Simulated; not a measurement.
## Dielectric response of SrO (110) films

How well do thin rocksalt SrO (110) films screen a perpendicular field?

Program: an electronic-structure code. Level of theory: plane-wave DFT, PBEsol, built-in PAW. Results are calculated unless marked as measured.

**1. The structure**

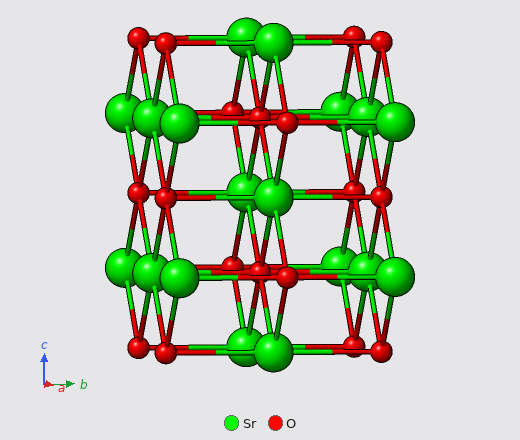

The cell as given, from the side, with the c axis up (strontium green, oxygen red). 2×1×1 cells are drawn. Some periodic images of atoms are drawn too.

The cell holds 10 atoms: 5 Sr and 5 O. Its edges and angles: a = 3.649 Å, b = 5.160 Å, c = 25.297 Å, α = 90.0°, β = 90.0°, γ = 90.0°. It derives from SrO (rocksalt SrO). Vacuum lies along c.

**2. Relaxation, 10 atoms, units 5**

The structure is relaxed first, because levels and dipoles at a surface follow the positions of the outer atoms.

input.yaml reads:

```yaml
crystal:
  lattice:
    - [3.64867099, 0.0, 0.0]
    - [0.0, 5.16, 0.0]
    - [0.0, 0.0, 25.2973419818]
  atoms:
    - { symbol: Sr, position: [0.5, 0.5, 0.3557686023] }
    - { symbol: O, position: [0.5, 0.0, 0.3557686023] }
    - { symbol: Sr, position: [0.0, 0.0, 0.4278843012] }
    - { symbol: O, position: [0.0, 0.5, 0.4278843012] }
    - { symbol: Sr, position: [0.5, 0.5, 0.5] }
    - { symbol: O, position: [0.5, 0.0, 0.5] }
    - { symbol: Sr, position: [0.0, 0.0, 0.5721156988] }
    - { symbol: O, position: [0.0, 0.5, 0.5721156988] }
    - { symbol: Sr, position: [0.5, 0.5, 0.6442313977] }
    - { symbol: O, position: [0.5, 0.0, 0.6442313977] }
kpoints:
  mp_grid: { grid: [8, 6, 1] }
hamiltonian:
  xc: pbesol
scf:
  occupations: { method: fixed }
  convergence: { dr2_threshold: 1.0e-09 }
efield:
  axis: 3
  dipole_correction: true
  ramp_position: 0.97
  ramp_width: 0.06
relax:
  f_tol: 0.003
  max_steps: 100
output:
  write_potential: true
  write_density: true
  volumetric_format: npy
```

Run with:

```console
dft run input.yaml --threads 4 --pin off --max-ram 16384MiB --backend cpu --events-out ev --progress --plain --runs-dir out
```

Numbers of over 12 decimals in the logs are rounded to 6 here.

What it wrote:

```text
Engine: dft, aarch64-unknown-linux-gnu
Pseudopotentials: kind: paw
Pseudopotential: Sr, paw, valence charge 10, recommended cutoff 420 eV (normal), Sr.paw
Pseudopotential: O, paw, valence charge 6, recommended cutoff 420 eV (normal), O.paw
Functional definition: PBEsol
  exchange = pbesol_x
  correlation = pbesol_c
Crystal: 10 atoms, lattice volume = 476.277 Å³
Basis set: ecut = 420 eV, 9317 PW (Γ), exchange–correlation on 50×72×360 points (8 copies of the dense FFT grid, shifted against one another)
Bands: 50, of which v1, the nominal top of the filled ones, is band 40 counted from 1 (39 counted from 0)
Symmetry: 4 space group operations
k-points: 20 of 48
Non-local potential: Sr, projectors of the file, l = 0: 3, l = 1: 2, l = 2: 2
Non-local potential: O, projectors of the file, l = 0: 2, l = 1: 2, l = 2: 1
PAW form: soft (Blöchl's): semilocal exchange-correlation on the pseudo side does not see the compensation charge
PAW frozen core: Sr, regenerated for the run's functional, and the local potential with it (the file was generated under x = pbe(κ = 0.804, μ = 0.219515), c = pbe(β = 0.066725))
PAW frozen core: O, regenerated for the run's functional, and the local potential with it (the file was generated under x = pbe(κ = 0.804, μ = 0.219515), c = pbe(β = 0.066725))
PAW one-centre angular grid: Sr, 110 points (default); XC on 64 Gauss nodes
PAW one-centre angular grid: O, 110 points (default); XC on 64 Gauss nodes
Initial density: superposition of atomic densities (neutral atoms: chi_scale 0, normalization atom), corrected by the library's trained network
Initial wavefunctions: pseudopotential atomic-orbital guess
Functional: x = pbesol(κ = 0.804, μ = 0.123457), c = pbesol(β = 0.046)
SCF iter   1: F=—  HF=-20277.160558 eV  |F-HF|=—  |Δ(HF+E_count)|=         —  Δρ=7.98e-3  dr2=3.03e-1  ethr=1.77e-3  p=0.000 e·Å  D=5.37e-14 V/Å  ΔV_dip=-0.00 eV  dr2_dipole=6.81e-10  V_vac-E_F(+/−)=3.11/3.11 eV  ⟨swp⟩=6.7  Hψ=5213  notcnv=0  defer=160
efield: sawtooth ramp at fractional position 0.9700 (set: `efield.ramp_position`, or a place that a band, a saddle search or an elastic batch's reference lends), width 0.0600; the density the first Hamiltonian is built on has a dipole p = 0.000 e·Å; the dipole correction subtracts the counter field D = 5.37e-14 V/Å, which shifts the + side's vacuum level by -0.00 eV against the − side's; the planar-averaged density in the ramp window peaks in size at 4.5e-6 e/Å³
preconditioner: auto → Resta (q_TF=auto, 2.027 Å⁻¹)  ε∞=2.1  [insulator: Δε(μ)=1.365 eV  Ē_g=13.597 eV  n_scr=60 (ndim 8)  ℏωp=14.2 eV  f_vac=0.586  ε∞_Penn≈2.1  vacuum switching on, ρ_ref=1.3e-2 e/Å³]
SCF iter   2: F=—  HF=-20277.127158 eV  |F-HF|=—  |Δ(HF+E_count)|=   3.34e-2  Δρ=5.41e-3  dr2=1.21e-1  ethr=3.78e-4  p=0.000 e·Å  D=5.42e-6 V/Å  ΔV_dip=-0.00 eV  dr2_dipole=8.63e-10  V_vac-E_F(+/−)=3.41/3.41 eV  ⟨swp⟩=3.2  Hψ=1980  notcnv=0  defer=160
density mixer auto → msr1: gapped (density of states about μ 0.08 of a free-electron gas's, 60 screened modes)
SCF iter   3: F=—  HF=-20277.101470 eV  |F-HF|=—  |Δ(HF+E_count)|=   2.57e-2  Δρ=6.47e-4  dr2=1.92e-3  ethr=1.51e-4  p=0.000 e·Å  D=1.99e-6 V/Å  ΔV_dip=-0.00 eV  dr2_dipole=6.96e-11  V_vac-E_F(+/−)=3.25/3.25 eV  ⟨swp⟩=2.4  Hψ=1350  notcnv=0  defer=159
SCF iter   4: F=—  HF=-20277.102679 eV  |F-HF|=—  |Δ(HF+E_count)|=   1.21e-3  Δρ=6.64e-4  dr2=2.28e-3  ethr=2.40e-6  p=-0.000 e·Å  D=-1.37e-6 V/Å  ΔV_dip=0.00 eV  dr2_dipole=3.92e-13  V_vac-E_F(+/−)=3.23/3.23 eV  ⟨swp⟩=3.4  Hψ=1755  notcnv=0  defer=160
SCF iter   5: F=—  HF=-20277.102323 eV  |F-HF|=—  |Δ(HF+E_count)|=   3.56e-4  Δρ=1.08e-4  dr2=5.17e-5  ethr=2.40e-6  p=-0.000 e·Å  D=-1.66e-6 V/Å  ΔV_dip=0.00 eV  dr2_dipole=9.29e-11  V_vac-E_F(+/−)=3.20/3.20 eV  ⟨swp⟩=2.2  Hψ=1317  notcnv=0  defer=160
SCF iter   6: F=—  HF=-20277.102298 eV  |F-HF|=—  |Δ(HF+E_count)|=   2.56e-5  Δρ=3.93e-5  dr2=4.26e-6  ethr=6.46e-8  p=0.000 e·Å  D=3.15e-7 V/Å  ΔV_dip=-0.00 eV  dr2_dipole=1.76e-13  V_vac-E_F(+/−)=3.20/3.20 eV  ⟨swp⟩=2.1  Hψ=1549  notcnv=0  defer=156
SCF iter   7: F=—  HF=-20277.102078 eV  |F-HF|=—  |Δ(HF+E_count)|=   2.20e-4  Δρ=2.22e-5  dr2=2.55e-6  ethr=5.32e-9  p=0.000 e·Å  D=1.89e-7 V/Å  ΔV_dip=-0.00 eV  dr2_dipole=8.50e-14  V_vac-E_F(+/−)=3.20/3.20 eV  ⟨swp⟩=2.1  Hψ=1671  notcnv=0  defer=153
SCF iter   8: F=—  HF=-20277.102078 eV  |F-HF|=—  |Δ(HF+E_count)|=   2.23e-7  Δρ=1.06e-5  dr2=5.19e-7  ethr=3.18e-9  p=0.000 e·Å  D=1.45e-7 V/Å  ΔV_dip=-0.00 eV  dr2_dipole=3.14e-13  V_vac-E_F(+/−)=3.20/3.20 eV  ⟨swp⟩=2.0  Hψ=1577  notcnv=0  defer=153
SCF iter   9: F=—  HF=-20277.102077 eV  |F-HF|=—  |Δ(HF+E_count)|=   2.83e-8  Δρ=2.09e-6  dr2=1.53e-8  ethr=6.48e-10  p=0.000 e·Å  D=2.17e-8 V/Å  ΔV_dip=-0.00 eV  dr2_dipole=7.87e-15  V_vac-E_F(+/−)=3.20/3.20 eV  ⟨swp⟩=2.0  Hψ=1221  notcnv=0  defer=153
SCF iter  10: F=-20277.102078 eV  HF=-20277.102078 eV  |F-HF|=3.27e-11  |Δ(HF+E_count)|=   1.89e-8  Δρ=3.59e-7  dr2=6.09e-10  ethr=1.25e-12  p=0.000 e·Å  D=4.04e-9 V/Å  ΔV_dip=-0.00 eV  dr2_dipole=3.06e-15  V_vac-E_F(+/−)=3.20/3.20 eV  ⟨swp⟩=8.4  Hψ=7508  notcnv=0
SCF 1 converged in 10 iterations: F = -20277.102078 eV  dr2 = 6.09e-10
  greatest PAW one-centre occupation: 0.987 electrons in one spin orbital (limit 2), on the Sr atom at site 2 (counted from 0), in its partial waves of l = 0
relax step   1: F+E_penalty+E_count = -20277.10207751 eV  Δ(F+E_penalty+E_count) = +0.000e0 eV  max|allowed force component| = 9.808e-1 eV/Å  Δτ_max = 0.0000 Å  (10 SCF iters, accepted)
Initial density: handed on by an earlier stage of this run
Initial wavefunctions: those handed on with the density
iter 1 solved again at ethr=1.12e-3 eV; its pass at ethr=3.10e-3 eV (dr2=8.99e-1 eV) is discarded
SCF iter   1: F=—  HF=-20277.812078 eV  |F-HF|=—  |Δ(HF+E_count)|=         —  Δρ=9.22e-3  dr2=9.00e-1  ethr=1.12e-3  p=0.000 e·Å  D=4.04e-9 V/Å  ΔV_dip=-0.00 eV  dr2_dipole=4.56e-12  V_vac-E_F(+/−)=3.63/3.63 eV  ⟨swp⟩=1.1  Hψ=4616  notcnv=0  defer=139
efield: sawtooth ramp at fractional position 0.9700 (set: `efield.ramp_position`, or a place that a band, a saddle search or an elastic batch's reference lends), width 0.0600; the density the first Hamiltonian is built on has a dipole p = 0.000 e·Å; the dipole correction subtracts the counter field D = 4.04e-9 V/Å, which shifts the + side's vacuum level by -0.00 eV against the − side's; the planar-averaged density in the ramp window peaks in size at 9.4e-7 e/Å³
[...]
relax step   4: F+E_penalty+E_count = -20277.54263027 eV  Δ(F+E_penalty+E_count) = -2.846e-2 eV  max|allowed force component| = 5.943e-2 eV/Å  Δτ_max = 0.0682 Å  (11 SCF iters, accepted)
[...]
relax step   5: F+E_penalty+E_count = -20277.54121882 eV  Δ(F+E_penalty+E_count) = +1.411e-3 eV  max|allowed force component| = 1.133e-1 eV/Å  Δτ_max = 0.0311 Å  (10 SCF iters, rejected (line search))
[...]
relax step   6: F+E_penalty+E_count = -20277.54340969 eV  Δ(F+E_penalty+E_count) = -7.794e-4 eV  max|allowed force component| = 3.873e-3 eV/Å  Δτ_max = 0.0124 Å  (9 SCF iters, accepted)
SCF iter   1: F=—  HF=-20277.543657 eV  |F-HF|=—  |Δ(HF+E_count)|=         —  Δρ=2.72e-5  dr2=5.83e-6  ethr=5.53e-8  p=-0.000 e·Å  D=-5.07e-9 V/Å  ΔV_dip=0.00 eV  dr2_dipole=6.53e-15  V_vac-E_F(+/−)=3.11/3.11 eV  ⟨swp⟩=4.0  Hψ=2427  notcnv=0  defer=151
efield: sawtooth ramp at fractional position 0.9700 (set: `efield.ramp_position`, or a place that a band, a saddle search or an elastic batch's reference lends), width 0.0600; the density the first Hamiltonian is built on has a dipole p = -0.000 e·Å; the dipole correction subtracts the counter field D = -5.07e-9 V/Å, which shifts the + side's vacuum level by +0.00 eV against the − side's; the planar-averaged density in the ramp window peaks in size at 1.3e-6 e/Å³
preconditioner: auto → Resta (q_TF=auto, 2.027 Å⁻¹)  ε∞=2.1  [insulator: Δε(μ)=1.701 eV  Ē_g=13.445 eV  n_scr=60 (ndim 8)  ℏωp=14.2 eV  f_vac=0.600  ε∞_Penn≈2.1  vacuum switching on, ρ_ref=1.3e-2 e/Å³]
SCF iter   2: F=—  HF=-20277.543413 eV  |F-HF|=—  |Δ(HF+E_count)|=   2.44e-4  Δρ=1.29e-5  dr2=9.67e-7  ethr=7.28e-9  p=-0.000 e·Å  D=-2.30e-8 V/Å  ΔV_dip=0.00 eV  dr2_dipole=2.48e-15  V_vac-E_F(+/−)=3.11/3.11 eV  ⟨swp⟩=2.0  Hψ=1477  notcnv=0  defer=72  κ⁻¹=1.0e0(r=1)
density mixer auto → broyden: gapped, where msr1 would fit the directions that read negative (density of states about μ 0.09 of a free-electron gas's, 60 screened modes)
SCF iter   3: F=—  HF=-20277.543413 eV  |F-HF|=—  |Δ(HF+E_count)|=   1.32e-7  Δρ=8.55e-6  dr2=3.31e-7  ethr=1.21e-9  p=-0.000 e·Å  D=-1.02e-8 V/Å  ΔV_dip=0.00 eV  dr2_dipole=1.61e-18  V_vac-E_F(+/−)=3.11/3.11 eV  ⟨swp⟩=2.0  Hψ=1402  notcnv=0  defer=73  κ⁻¹=2.4e-1(r=2)
SCF iter   4: F=—  HF=-20277.543413 eV  |F-HF|=—  |Δ(HF+E_count)|=   4.05e-8  Δρ=2.36e-6  dr2=2.67e-8  ethr=4.14e-10  p=-0.000 e·Å  D=-7.70e-9 V/Å  ΔV_dip=0.00 eV  dr2_dipole=6.65e-15  V_vac-E_F(+/−)=3.11/3.11 eV  ⟨swp⟩=2.0  Hψ=1282  notcnv=0  defer=73  κ⁻¹=1.2e-2(r=3)
SCF iter   5: F=—  HF=-20277.543413 eV  |F-HF|=—  |Δ(HF+E_count)|=   5.40e-9  Δρ=9.24e-7  dr2=4.56e-9  ethr=3.34e-11  p=-0.000 e·Å  D=-3.06e-8 V/Å  ΔV_dip=0.00 eV  dr2_dipole=4.81e-15  V_vac-E_F(+/−)=3.11/3.11 eV  ⟨swp⟩=2.0  Hψ=1429  notcnv=0  defer=73  κ⁻¹=2.2e-3(r=4)
SCF iter   6: F=—  HF=-20277.543413 eV  |F-HF|=—  |Δ(HF+E_count)|=  9.06e-10  Δρ=4.76e-7  dr2=1.02e-9  ethr=1.25e-12  p=-0.000 e·Å  D=-1.90e-8 V/Å  ΔV_dip=0.00 eV  dr2_dipole=4.34e-15  V_vac-E_F(+/−)=3.11/3.11 eV  ⟨swp⟩=8.8  Hψ=6478  notcnv=0  κ⁻¹=5.8e-4(r=5)
SCF iter   7: F=-20277.543413 eV  HF=-20277.543413 eV  |F-HF|=5.46e-11  |Δ(HF+E_count)|=  2.11e-10  Δρ=1.21e-7  dr2=5.79e-11  ethr=1.25e-12  p=-0.000 e·Å  D=-1.33e-9 V/Å  ΔV_dip=0.00 eV  dr2_dipole=5.13e-16  V_vac-E_F(+/−)=3.11/3.11 eV  ⟨swp⟩=8.0  Hψ=5884  notcnv=0
SCF 7 converged in 7 iterations: F = -20277.543413 eV  dr2 = 5.79e-11
relax step   7: F+E_penalty+E_count = -20277.54341305 eV  Δ(F+E_penalty+E_count) = -3.368e-6 eV  max|allowed force component| = 1.226e-4 eV/Å  Δτ_max = 0.0006 Å  (7 SCF iters, accepted)
NSCF: frozen V_eff on 20 k-points
the band table was solved once a step of the walk had ended and its energy, with any forces and stress, was formed, with the checks that follow a solve (6213 applications of the Hamiltonian). They found nothing against the state; the energy, forces and stress were not computed again (output.eigenvalues in the input reference)
WARN: The output density's exchange-correlation potential varies sharply where the density is thin. Do not read a vacuum level from v_tot or v_xc, or from such a field of the output density. On a cell that repeats whose density bears no net charge and no dipole along the vacuum's axis use v_es (v_loc + v_h of the components); under efield.dipole_correction with no amplitude use v_es + v_field, which holds any externa [...]
SCF converged after 7 iterations
Stability not checked: this state was not tested for a lower state beside it, because the mixer in use, unlike msr1, does not test its closes by its own steps (another_mixer; see scf.mixing.algorithm and scf.lower_state_search)
Free energy (F): -20277.543413 eV
Harris-Foulkes:  -20277.543413 eV  (|F-HF|=5.46e-11)
Internal energy: -20277.543413 eV  (E = F + TS)
E sigma→0 (E₀):  -20277.543413 eV
Fermi energy:    1.058471 eV
Dipole field:    D = -0.000000 V/Å  (p = -0.000000 e·Å, saw-weighted, corrected)
Work function:   Φ+ = 3.1063 eV   Φ− = 3.1063 eV
Levels:          The Fermi level and band energies are counted from a zero that moves with the ramp; work functions are not
--- Per-component energies (eV) ---
  E_band       = -901.765907
  E_kinetic    = 2105.385310
  E_local      = -59930.641100  (includes V_loc(G=0)·N_el)
  E_nonlocal   = 1258.238514
  E_hartree    = 28666.589722
  E_xc         = -1229.746778
  E_vxc        = -1284.476138  (∫ρ·V_xc dr)
  E_paw        = -13981.616148  (= ΣΔE_a)
  E_vpaw       = -383.463250  (= ΣTr[D̂ρ^β])
  E_aug_tail   = 0.011976  (compensation charges beyond the density's cutoff)
  E_efield     = 0.000000  (sawtooth field / dipole correction)
  E_vefield    = 0.000000  (∫n·V_field dr)
  E_ewald      = 22833.386915
  E_core_change = 0.848177  (= ΣΔE_core)
  E_smearing   = -0.000000  (= −TS)
  E_closure    = 0.000000  (closes the sum)
  Σ components = -20277.543413   (vs F -20277.543413, Δ=0.00e0)
--- Forces (eV/Å), atoms counted from 1 ---
  atom   1  Sr     0.00000000    -0.00000000    -0.00011832
  atom   2  O      0.00000000    -0.00000000    -0.00009842
  atom   3  Sr     0.00000000     0.00000000     0.00000546
  atom   4  O      0.00000000     0.00000000     0.00012264
  atom   5  Sr     0.00000000     0.00000000     0.00000003
  atom   6  O      0.00000000    -0.00000000    -0.00000002
  atom   7  Sr     0.00000000    -0.00000000    -0.00000562
  atom   8  O      0.00000000    -0.00000000    -0.00012261
  atom   9  Sr     0.00000000     0.00000000     0.00011844
  atom  10  O      0.00000000     0.00000000     0.00009846
  max |Σ_I F_I| component: 6.18e-8 eV/Å
--- Band table (eV; the first three rows and the last of 20) ---
  k-point 0: bands = [... 36 lower, 0.6545, 0.7344, 0.7617, 1.0585, 2.7602, 2.9766, 3.7001, 4.1899, ... 6 higher]
  k-point 1: bands = [... 36 lower, 0.3217, 0.7296, 0.7313, 1.0278, 2.9305, 3.1038, 3.7952, 4.3466, ... 6 higher]
  k-point 2: bands = [... 36 lower, 0.1056, 0.6725, 0.6768, 0.9693, 3.2763, 3.4074, 3.9904, 4.7717, ... 6 higher]
  k-point 19: bands = [... 36 lower, 0.2300, 0.4924, 0.6504, 0.6895, 4.8105, 4.8169, 5.8371, 5.9982, ... 6 higher]
--- Relaxed structure (7 steps of the walk, 5 accepted, 0 SCFs on fresh bases) ---
  F+E_penalty+E_count = -20277.54341305 eV   max|allowed force component| = 1.226e-4 eV/Å
  atoms:
    - { symbol: Sr, position: [0.5, 0.500000, 0.361513] }
    - { symbol: O, position: [0.5, 2.489603830450374e-18, 0.364917] }
    - { symbol: Sr, position: [0.0, -3.8642406337838826e-19, 0.426464] }
    - { symbol: O, position: [0.0, 0.500000, 0.424837] }
    - { symbol: Sr, position: [0.5, 0.500000, 0.500000] }
    - { symbol: O, position: [0.5, 0, 0.500000] }
    - { symbol: Sr, position: [0.0, 3.8642434702457734e-19, 0.573536] }
    - { symbol: O, position: [0.0, 0.500000, 0.575163] }
    - { symbol: Sr, position: [0.5, 0.500000, 0.638487] }
    - { symbol: O, position: [0.5, -2.4896036910661746e-18, 0.635083] }
```

The job ended after 96 s (4 threads of Arm Neoverse V1, shared host; peak memory 0.98 GiB; 6.1 min of CPU time).

The steps of the relaxation:

| step | energy less that of the first step (eV) | largest force component (eV/Å) |
| --- | --- | --- |
| 1 | 0.0000 | 0.9808 |
| 2 | -0.4121 | 0.5114 |
| 3 | -0.3243 | 0.7992 |
| 4 | -0.4406 | 0.0594 |
| 5 | -0.4391 | 0.1133 |
| 6 | -0.4413 | 0.0039 |
| 7 | -0.4413 | 0.0001 |

Relaxation steps 3, 5 were tried and not accepted.

The run keeps the 4 symmetry operations that it works with, so distortions that break them were not tested.

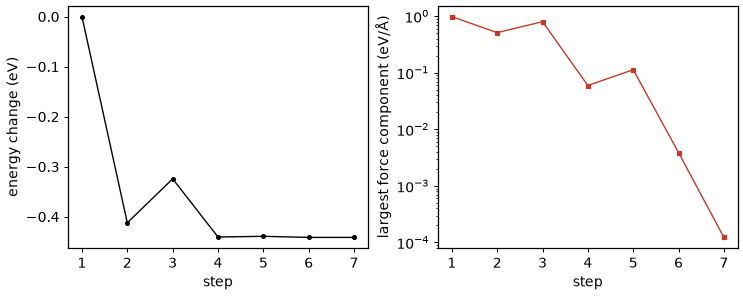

Energy and largest force along the relaxation.

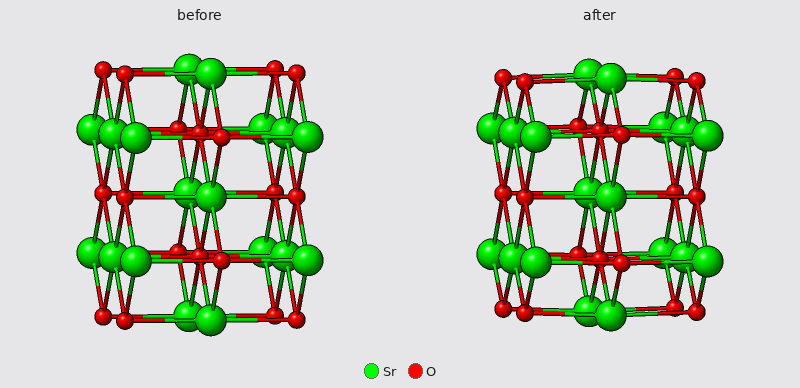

The structure before and after the relaxation, drawn at the same scale.

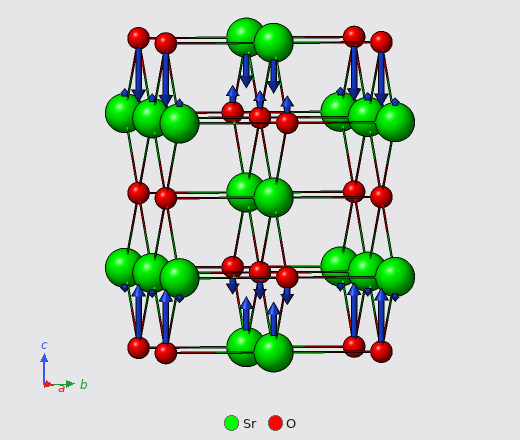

Displacements in the relaxation, exaggerated; the longest in the cell stands for 0.23 Å. 2×1×1 cells are drawn. Some periodic images of atoms are drawn too.

The atoms that moved most (Å):

| atom | dx | dy | dz | length |
| --- | --- | --- | --- | --- |
| O2 | 0.000 | 0.000 | 0.231 | 0.231 |
| O10 | 0.000 | 0.000 | -0.231 | 0.231 |
| Sr9 | 0.000 | 0.000 | -0.145 | 0.145 |
| Sr1 | 0.000 | 0.000 | 0.145 | 0.145 |
| O4 | 0.000 | 0.000 | -0.077 | 0.077 |
| O8 | 0.000 | 0.000 | 0.077 | 0.077 |
| Sr7 | 0.000 | 0.000 | 0.036 | 0.036 |
| Sr3 | 0.000 | 0.000 | -0.036 | 0.036 |

Numbers from this step:

```
gap on the k-mesh             : 1.702 eV
dipole along the normal       : -5.55e-8 e·Å
ionisation energy, upper face : 3.106 eV
electron affinity, upper face : 1.405 eV
```

Running mean over 1.824 Å of the planar mean; the ramp of the sawtooth is left out. Electron's electrostatic potential energy less the highest filled level against z:

| z (Å) | electron's electrostatic potential energy less the highest filled level (eV) |
| --- | --- |
| 4 | 3.11 |
| 6 | 3.09 |
| 8 | 0.389 |
| 10 | -7.88 |
| 12 | -6.03 |
| 14 | -6.05 |
| 16 | -6.46 |
| 18 | 2.76 |
| 20 | 3.10 |
| 22 | 3.11 |

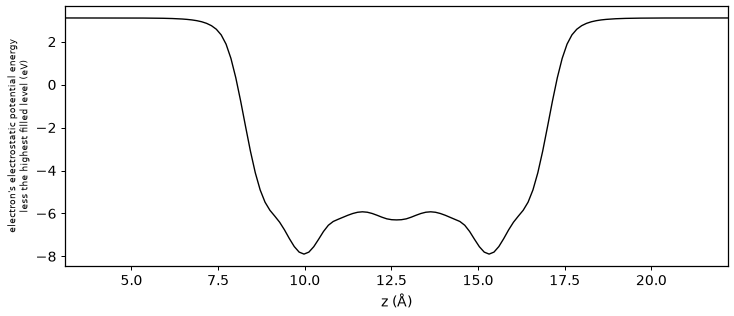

Electron's electrostatic potential energy less the highest filled level, plotted against z.

The relaxation took 7 steps and lowered the energy by 0.44 eV; the largest force on the free atoms ends at 1.2e-4 eV/Å.

The gap is 1.70 eV, with the valence edge 3.11 eV and the conduction edge 1.40 eV under the upper vacuum level.

(Continued in part 2 of 6.)

[Logs are printed without paths, hosts, clocks, repeated set-up lines and the standing remarks that a program may print on its own settings, such as how far it seeks lower states.]

[Hosts, paths, dates, database ids (printed as entryN), source tags and the programs' standing remarks are cut or masked in the printed files.]

[Maps of the electrostatic potential energy from the program leave out the sawtooth potential of an applied field or a dipole correction, so their vacuum need not be flat; planar profiles and work functions include it.]
